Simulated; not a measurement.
# Where the states of amorphous SiO₀.₄₉ lie

Amorphous SiO₀.₄₉. The cell has 85 atoms. It was melted and quenched with a machine-learned potential, then relaxed with the functional used here. Calculated with the PBE functional (a plane-wave cutoff of 420 eV and the Γ point alone). The curves show what each element contributes.

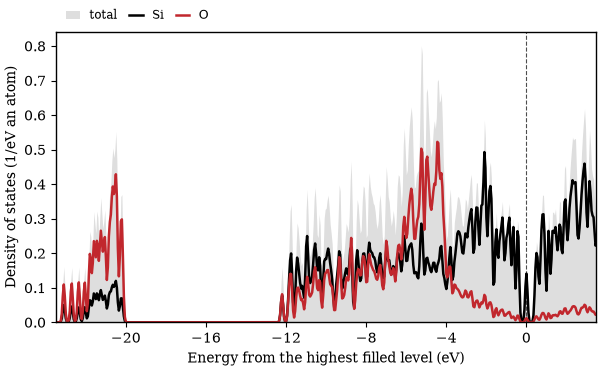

Filled and empty levels are 0.5 eV apart. Only the Γ point was run; other k-points may narrow this a little. The uppermost 1.5 eV of filled states are mostly Si p (about 80 %). In the first eV above the gap, Si p has the largest share (about 65 %). Above the gap the curves fall short of the total, since atomic orbitals describe the empty states only in part. PBE as a rule gives too small a gap. Another cell of the same composition would give somewhat different levels, above all at the edges of the gap, where single levels can stand apart from the rest.

Cost of the run (SCF and DOS, PBE, Si57O28, 85 atoms, k-mesh 1×1×1, cutoff 420 eV): 14 s of wall time on 4 threads of Intel Xeon Platinum 8375C at 2.90GHz (Ice Lake), shared host.
